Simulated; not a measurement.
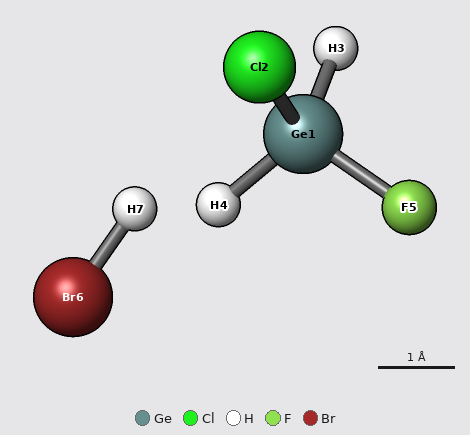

The starting structure (ball-and-stick view, seen at a tilt; atoms are numbered from 1 in the order of the input). Sticks mark near contacts. Bond lengths as drawn: Br–H 1.43 Å, Cl–Ge 2.18 Å, F–Ge 1.74 Å and Ge–H 1.53 Å.

**Run report: GeH₃BrClF, nudged elastic band**

The run: nudged elastic band of GeH₃BrClF. Method and program: RKS B3LYP/def2-SVP.

It belongs to a series of runs on one base structure; here: band between the two ends. Figures and captions count atoms from 1; the log counts them from 0 in places.

**The input**
```yaml
crystal:
  periodic: [false, false, false]
  atoms:
    - { symbol: Ge, position_ang: [0.379578, -0.06285, -0.111245] }
    - { symbol: Cl, position_ang: [0.230949, -0.380126, 2.036725] }
    - { symbol: H, position_ang: [1.812329, 0.380153, -0.423259] }
    - { symbol: H, position_ang: [-0.776372, 0.842075, -0.544188] }
    - { symbol: F, position_ang: [0.143472, -1.618501, -0.852704] }
    - { symbol: Br, position_ang: [-3.583531, 0.58448, 1.719476] }
    - { symbol: H, position_ang: [-2.284025, 0.14867, 2.140295] }
basis:
  gaussian: { orbitals: def2-SVP }
hamiltonian:
  xc: b3lyp
neb:
  order_check: false
  images: 7
  f_tol: 0.05
  max_iterations: 60
  final_atoms:
    - { symbol: Ge, position_ang: [-0.34588187, -0.26565405, -0.35341201] }
    - { symbol: Cl, position_ang: [-0.1828098, 1.14794918, 3.02382688] }
    - { symbol: H, position_ang: [0.77611315, -0.97246588, 0.41004723] }
    - { symbol: H, position_ang: [-0.28974104, 1.25578682, -0.50825665] }
    - { symbol: F, position_ang: [-0.36872073, -0.93851901, -1.96103084] }
    - { symbol: Br, position_ang: [-2.38968552, -0.8458858, 0.60969342] }
    - { symbol: H, position_ang: [-1.27687418, 0.51268972, 2.74423197] }
  initial_path:
    images:
      - { positions_ang: [[0.379578, -0.06285, -0.111245], [0.230949, -0.380126, 2.036725], [1.812329, 0.380153, -0.423259], [-0.776372, 0.842075, -0.544188], [0.143472, -1.618501, -0.852704], [-3.583531, 0.58448, 1.719476], [-2.284025, 0.14867, 2.140295]] }
      - { positions_ang: [[0.28969085, -0.03960403, -0.07767681], [0.15398955, -0.28848683, 2.17525069], [1.73402597, 0.30771009, -0.42663498], [-0.76598905, 0.95081574, -0.53336203], [-0.06739014, -1.55339325, -0.78644151], [-3.33037537, 0.41971645, 1.48350289], [-2.0915518, 0.09714282, 2.13046175]] }
      - { positions_ang: [[0.1998037, -0.01635805, -0.04410863], [0.0770301, -0.19684766, 2.31377638], [1.65572294, 0.23526718, -0.43001097], [-0.75560609, 1.05955648, -0.52253606], [-0.27825229, -1.4882855, -0.72017901], [-3.07721975, 0.2549529, 1.24752979], [-1.89907861, 0.04561565, 2.1206285]] }
      - { positions_ang: [[0.10991655, 0.00688792, -0.01054044], [7.065e-05, -0.10520849, 2.45230206], [1.57741991, 0.16282427, -0.43338695], [-0.74522314, 1.16829722, -0.51171009], [-0.48911443, -1.42317774, -0.65391652], [-2.82406412, 0.09018935, 1.01155668], [-1.70660541, -0.00591153, 2.11079525]] }
      - { positions_ang: [[0.0200294, 0.0301339, 0.02302774], [-0.0768888, -0.01356932, 2.59082775], [1.49911688, 0.09038136, -0.43676293], [-0.73484019, 1.27703796, -0.50088412], [-0.69997658, -1.35806999, -0.58765403], [-2.5709085, -0.07457421, 0.77558358], [-1.51413222, -0.0574387, 2.100962]] }
      - { positions_ang: [[-0.07144842, -0.04381309, -0.07108219], [-0.10336905, 0.27681031, 2.69907753], [1.31836595, -0.17533045, -0.22506039], [-0.6235654, 1.27172518, -0.50272725], [-0.61716261, -1.25318225, -0.93099823], [-2.52560275, -0.2674021, 0.73411104], [-1.45481771, 0.0850934, 2.2617795]] }
      - { positions_ang: [[-0.16292624, -0.11776008, -0.16519213], [-0.1298493, 0.56718993, 2.80732731], [1.13761501, -0.44104226, -0.01335785], [-0.51229061, 1.26641239, -0.50457039], [-0.53434865, -1.1482945, -1.27434243], [-2.48029701, -0.46023, 0.6926385], [-1.3955032, 0.22762551, 2.42259699]] }
      - { positions_ang: [[-0.25440406, -0.19170707, -0.25930207], [-0.15632955, 0.85756956, 2.9155771], [0.95686408, -0.70675407, 0.19834469], [-0.40101583, 1.26109961, -0.50641352], [-0.45153469, -1.04340675, -1.61768663], [-2.43499127, -0.6530579, 0.65116596], [-1.33618869, 0.37015762, 2.58341448]] }
      - { positions_ang: [[-0.34588187, -0.26565405, -0.35341201], [-0.1828098, 1.14794918, 3.02382688], [0.77611315, -0.97246588, 0.41004723], [-0.28974104, 1.25578682, -0.50825665], [-0.36872073, -0.93851901, -1.96103084], [-2.38968552, -0.8458858, 0.60969342], [-1.27687418, 0.51268972, 2.74423197]] }
```

Run on 4 threads of Intel Xeon (Sapphire Rapids), 16 GiB of memory available, shared host.

Run as:
```bash
dft run input.yaml --threads 4 --pin off --max-ram 5120MiB --backend cpu --events-out ev --progress --plain --runs-dir out
```

**Log**
```
Engine: dft, x86_64-unknown-linux-gnu
Functional definition: B3LYP
  parameter a0 = 0.2
  parameter ax = 0.72
  parameter ac = 0.81
  exchange = (1 - a0 - ax)*slater_x + ax*b88_x + a0*exact_x
  correlation = (1 - ac)*vwn_rpa_c + ac*lyp_c
1143 factors; integrals over basis functions are off by at most 3.1e-4 eV
mean field evaluation 1: about -141833.5593 eV, gradient 3.8e1 eV
mean field evaluation 2: about -141828.2090 eV, gradient 7.1e1 eV
mean field evaluation 4: about -141835.7028 eV, gradient 2.4e0 eV
mean field evaluation 8: about -141835.7210 eV, gradient 1.1e-1 eV
mean field -141835.72099751 eV, -5212.3666069536 hartree, gradient 3.7e-5 eV, S^2 0.000000; 0 other end points of the search recorded, 0 dependent functions left out
the calculation of the forces begins
reference -141835.72125880 eV, -5212.3666165560 hartree; 48, 48 occupied and 63, 63 virtual orbitals, 1143 factors
1146 factors; integrals over basis functions are off by at most 1.2e-3 eV
mean field evaluation 16: about -141833.5858 eV, gradient 3.8e1 eV
mean field -141835.75539372 eV, -5212.3678709911 hartree, gradient 5.9e-5 eV, S^2 0.000000; 0 other end points of the search recorded, 0 dependent functions left out
[... from here on the field's lines of each further geometry are left out, up to the last ...]
NEB iter   1: max|band force component| = 6.235e0 eV/Å  barrier→ = 2.4935 eV  barrier← = 2.5279 eV  Δτ_max = 0.2000 Å  (238 SCF iters)
NEB iter   2: max|band force component| = 2.956e0 eV/Å  barrier→ = 1.6741 eV  barrier← = 1.7085 eV  Δτ_max = 0.1973 Å  (205 SCF iters)
NEB iter   3: max|band force component| = 1.425e0 eV/Å  barrier→ = 1.3032 eV  barrier← = 1.3376 eV  Δτ_max = 0.2000 Å  (199 SCF iters)
NEB iter   4: max|band force component| = 9.963e-1 eV/Å  barrier→ = 1.1973 eV  barrier← = 1.2316 eV  Δτ_max = 0.1961 Å  (195 SCF iters)
NEB iter   5: max|band force component| = 8.893e-1 eV/Å  barrier→ = 1.1382 eV  barrier← = 1.1726 eV  Δτ_max = 0.2000 Å  (196 SCF iters)
NEB iter   6: max|band force component| = 6.593e0 eV/Å  barrier→ = 1.5474 eV  barrier← = 1.5818 eV  Δτ_max = 0.0993 Å  (203 SCF iters)
NEB iter   7: max|band force component| = 3.311e0 eV/Å  barrier→ = 1.1319 eV  barrier← = 1.1663 eV  Δτ_max = 0.1789 Å  (193 SCF iters)
NEB iter   8: max|band force component| = 9.817e-1 eV/Å  barrier→ = 1.1947 eV  barrier← = 1.2291 eV  Δτ_max = 0.1011 Å  (188 SCF iters)
NEB iter   9: max|band force component| = 4.701e-1 eV/Å  barrier→ = 1.1720 eV  barrier← = 1.2064 eV  CI = image 5  Δτ_max = 0.2000 Å  (190 SCF iters)
NEB iter  10: max|band force component| = 7.293e-1 eV/Å  barrier→ = 1.3720 eV  barrier← = 1.4064 eV  CI = image 5  Δτ_max = 0.0991 Å  (201 SCF iters)
NEB iter  11: max|band force component| = 3.383e-1 eV/Å  barrier→ = 1.3001 eV  barrier← = 1.3344 eV  CI = image 5  Δτ_max = 0.0914 Å  (183 SCF iters)
NEB iter  12: max|band force component| = 3.487e-1 eV/Å  barrier→ = 1.3087 eV  barrier← = 1.3431 eV  CI = image 5  Δτ_max = 0.0460 Å  (182 SCF iters)
NEB iter  13: max|band force component| = 1.973e-1 eV/Å  barrier→ = 1.2917 eV  barrier← = 1.3261 eV  CI = image 5  Δτ_max = 0.0857 Å  (186 SCF iters)
NEB iter  14: max|band force component| = 2.020e-1 eV/Å  barrier→ = 1.2904 eV  barrier← = 1.3248 eV  CI = image 5  Δτ_max = 0.0426 Å  (185 SCF iters)
NEB iter  15: max|band force component| = 1.286e-1 eV/Å  barrier→ = 1.2834 eV  barrier← = 1.3178 eV  CI = image 5  Δτ_max = 0.0367 Å  (184 SCF iters)
NEB iter  16: max|band force component| = 5.841e-2 eV/Å  barrier→ = 1.2806 eV  barrier← = 1.3150 eV  CI = image 5  Δτ_max = 0.0260 Å  (181 SCF iters)
NEB iter  17: max|band force component| = 3.925e-2 eV/Å  barrier→ = 1.2795 eV  barrier← = 1.3139 eV  CI = image 5  Δτ_max = 0.0168 Å  (186 SCF iters)
NEB iter  18: max|band force component| = 4.170e-2 eV/Å  barrier→ = 1.2790 eV  barrier← = 1.3134 eV  CI = image 5  Δτ_max = 0.0147 Å  (30 SCF iters)
NEB iter  19: max|band force component| = 6.933e-2 eV/Å  barrier→ = 1.2785 eV  barrier← = 1.3129 eV  CI = image 5  Δτ_max = 0.0426 Å  (30 SCF iters)
the calculation of the forces begins
reference -141835.64973794 eV, -5212.3639882129 hartree; 48, 48 occupied and 63, 63 virtual orbitals, 1145 factors
1147 factors; integrals over basis functions are off by at most 9.4e-4 eV
mean field evaluation 992: about -141834.4426 eV, gradient 1.5e-1 eV
mean field -141834.44263401 eV, -5212.3196279616 hartree, gradient 6.5e-6 eV, S^2 0.000000; 1 other end points of the search recorded, 0 dependent functions left out
the calculation of the forces begins
reference -141834.44287246 eV, -5212.3196367246 hartree; 48, 48 occupied and 63, 63 virtual orbitals, 1147 factors
NEB iter  20: max|band force component| = 3.979e-2 eV/Å  barrier→ = 1.2784 eV  barrier← = 1.3128 eV  CI = image 5  Δτ_max = 0.0000 Å  (372 SCF iters)
```

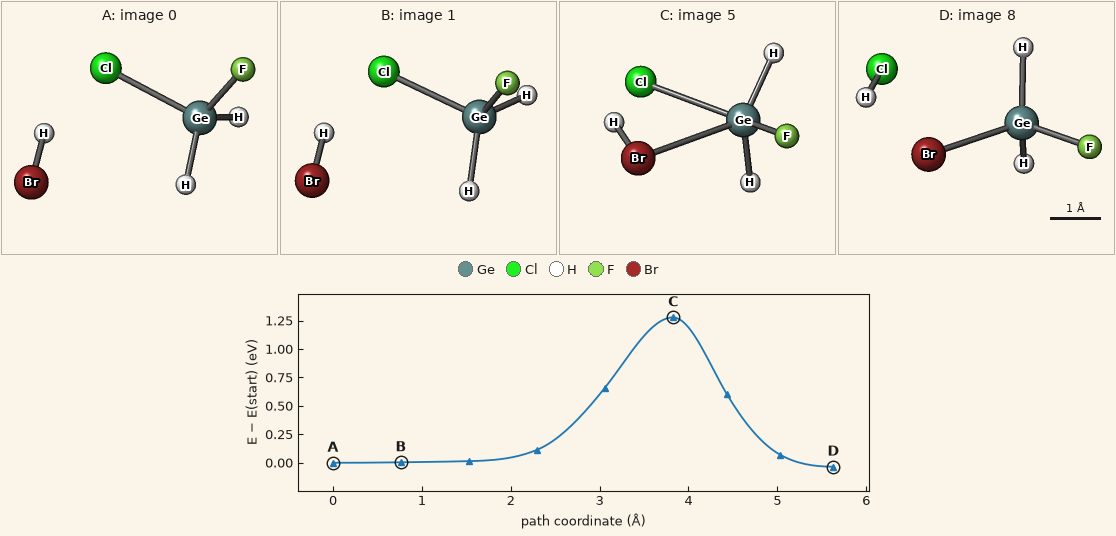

Images of the last band (counted from 0; ball-and-stick, seen at a tilt) above the energy along the path; the line is a cubic interpolation that uses the forces. The highest image is number 5, 1.278 eV above the start and 1.313 eV above the end (the climbing image); the end lies 0.034 eV below the start. The path is 5.63 Å long. The band converged in 20 iterations.

```
Total energy: -141834.44287246 eV, -5212.3196367246 hartree
Atom 0 at    -0.115296     0.013788    -0.019553 Å, force    -0.009868     0.026589     0.020187 eV/Å
Atom 1 at    -0.014972     0.649539     2.392199 Å, force     0.016004     0.000097     0.004039 eV/Å
Atom 2 at     1.304312    -0.538929     0.139625 Å, force    -0.000201    -0.006591     0.013527 eV/Å
Atom 3 at    -0.444564     1.425344    -0.500534 Å, force     0.001987     0.003010    -0.013742 eV/Å
Atom 4 at    -0.681588    -1.061937    -1.285771 Å, force    -0.005105    -0.012746    -0.022191 eV/Å
Atom 5 at    -2.545746    -0.644651     1.083752 Å, force     0.001388    -0.005660     0.003004 eV/Å
Atom 6 at    -1.579746     0.050747     2.155382 Å, force    -0.004205    -0.004699    -0.004823 eV/Å
Dipole moment:     0.143481     0.202423     0.012406 e Å
this run last wrote the band of iteration 20 to [file]; this run last wrote the band within `neb.f_tol` of iteration 18 to [file]
```

**The last band as extended XYZ (Å, eV, eV/Å)**
```
7
Properties=species:S:1:pos:R:3:forces:R:3 image=0 energy=-141835.72100
Ge    0.3796   -0.0629   -0.1112   -0.0086  -0.0142   0.0046
Cl    0.2309   -0.3801    2.0367   -0.0001  -0.0025   0.0077
H     1.8123    0.3802   -0.4233   -0.0020   0.0017  -0.0070
H    -0.7764    0.8421   -0.5442    0.0061  -0.0018  -0.0083
F     0.1435   -1.6185   -0.8527    0.0036   0.0168   0.0036
Br   -3.5835    0.5845    1.7195   -0.0050   0.0029   0.0000
H    -2.2840    0.1487    2.1403    0.0059  -0.0029  -0.0006
7
Properties=species:S:1:pos:R:3:forces:R:3 image=1 energy=-141835.71691
Ge    0.4076    0.0120   -0.1022    0.0022   0.0024   0.0023
Cl    0.2774   -0.1173    2.0663   -0.0005  -0.0036  -0.0006
H     1.8902    0.1015   -0.4775    0.0003   0.0041  -0.0003
H    -0.5273    1.1237   -0.5848   -0.0042  -0.0028   0.0013
F    -0.1943   -1.4960   -0.7218    0.0028  -0.0060  -0.0036
Br   -3.6359    0.2510    1.6665    0.0000   0.0042   0.0005
H    -2.2954    0.0189    2.1185   -0.0007   0.0018   0.0004
7
Properties=species:S:1:pos:R:3:forces:R:3 image=2 energy=-141835.70669
Ge    0.4260    0.1054   -0.0921    0.0106   0.0050  -0.0036
Cl    0.2770    0.1506    2.0781    0.0005  -0.0047   0.0037
H     1.8927   -0.1463   -0.4554    0.0054   0.0075  -0.0053
H    -0.2524    1.3557   -0.6583   -0.0009  -0.0035  -0.0008
F    -0.4845   -1.2777   -0.6175    0.0041  -0.0097  -0.0027
Br   -3.6522   -0.1367    1.6415   -0.0047   0.0083   0.0106
H    -2.2842   -0.1572    2.0687   -0.0150  -0.0029  -0.0020
7
Properties=species:S:1:pos:R:3:forces:R:3 image=3 energy=-141835.60668
Ge    0.3042    0.1611   -0.0523    0.1241   0.0513  -0.0085
Cl    0.2022    0.3600    2.1255    0.0259  -0.0719  -0.0299
H     1.7322   -0.3114   -0.3146    0.0934   0.0829  -0.1221
H    -0.2279    1.4672   -0.6446    0.0614   0.0051  -0.0427
F    -0.7187   -1.1119   -0.6415    0.0009  -0.0358   0.1493
Br   -3.2945   -0.5314    1.4200   -0.1776   0.0274   0.0895
H    -2.0752   -0.1398    2.0727   -0.1282  -0.0590  -0.0355
7
Properties=species:S:1:pos:R:3:forces:R:3 image=4 energy=-141835.05926
Ge    0.1135    0.1277   -0.0219    0.3374   0.1853   0.0394
Cl    0.1319    0.5148    2.2053    0.1513  -0.1665  -0.2368
H     1.5271   -0.4239   -0.0824    0.2965   0.1399  -0.2482
H    -0.3895    1.4629   -0.5618    0.1053   0.0427  -0.0869
F    -0.7352   -1.0669   -0.9718   -0.0483  -0.0501   0.3903
Br   -2.8710   -0.6465    1.2649   -0.4445  -0.0041   0.1951
H    -1.8545   -0.0743    2.1328   -0.3978  -0.1473  -0.0529
7
Properties=species:S:1:pos:R:3:forces:R:3 image=5 energy=-141834.44263
Ge   -0.1153    0.0138   -0.0196   -0.0099   0.0266   0.0202
Cl   -0.0150    0.6495    2.3922    0.0160   0.0001   0.0040
H     1.3043   -0.5389    0.1396   -0.0002  -0.0066   0.0135
H    -0.4446    1.4253   -0.5005    0.0020   0.0030  -0.0137
F    -0.6816   -1.0619   -1.2858   -0.0051  -0.0127  -0.0222
Br   -2.5457   -0.6447    1.0838    0.0014  -0.0057   0.0030
H    -1.5797    0.0507    2.1554   -0.0042  -0.0047  -0.0048
7
Properties=species:S:1:pos:R:3:forces:R:3 image=6 energy=-141835.11293
Ge   -0.2638   -0.0864   -0.1170   -0.3823  -0.2172  -0.2834
Cl   -0.1360    0.7182    2.6185   -0.2276   0.1645   0.4708
H     1.1349   -0.6068    0.2814   -0.3931  -0.0667   0.2211
H    -0.3976    1.3960   -0.4892   -0.0167  -0.0647   0.0127
F    -0.6042   -1.0678   -1.5135    0.1279   0.0041  -0.4962
Br   -2.4449   -0.6700    0.8713    0.2687  -0.1510  -0.3468
H    -1.3660    0.2107    2.3135    0.6230   0.3311   0.4218
7
Properties=species:S:1:pos:R:3:forces:R:3 image=7 energy=-141835.64950
Ge   -0.3347   -0.1660   -0.2550   -0.0797  -0.0643  -0.1395
Cl   -0.1530    0.8808    2.8672    0.0103   0.1199   0.1858
H     0.9034   -0.7441    0.4352   -0.1581  -0.0769   0.0887
H    -0.3534    1.3389   -0.5370   -0.0160  -0.0127  -0.0327
F    -0.4660   -1.0198   -1.7657    0.0859   0.0473  -0.1975
Br   -2.3963   -0.7282    0.7351    0.0452  -0.0914  -0.0628
H    -1.2776    0.3322    2.4853    0.1124   0.0780   0.1580
7
Properties=species:S:1:pos:R:3:forces:R:3 image=8 energy=-141835.75539
Ge   -0.3459   -0.2657   -0.3534   -0.0113  -0.0039  -0.0004
Cl   -0.1828    1.1479    3.0238    0.0009   0.0011   0.0001
H     0.7761   -0.9725    0.4100    0.0023   0.0001  -0.0013
H    -0.2897    1.2558   -0.5083    0.0029   0.0003   0.0009
F    -0.3687   -0.9385   -1.9610    0.0043   0.0016  -0.0010
Br   -2.3897   -0.8459    0.6097    0.0015  -0.0003   0.0002
H    -1.2769    0.5127    2.7442   -0.0007   0.0011   0.0015
```

**Results in brief**

| quantity | value |
| --- | --- |
| outcome | converged |
| highest image above the start | 1.278 eV |
| highest image above the end | 1.313 eV |
| wall time | 3.3 min (CPU time 12 min) |
| peak memory | 0.32 GiB |

Whether the highest image is a saddle point, and of what order, was not checked.
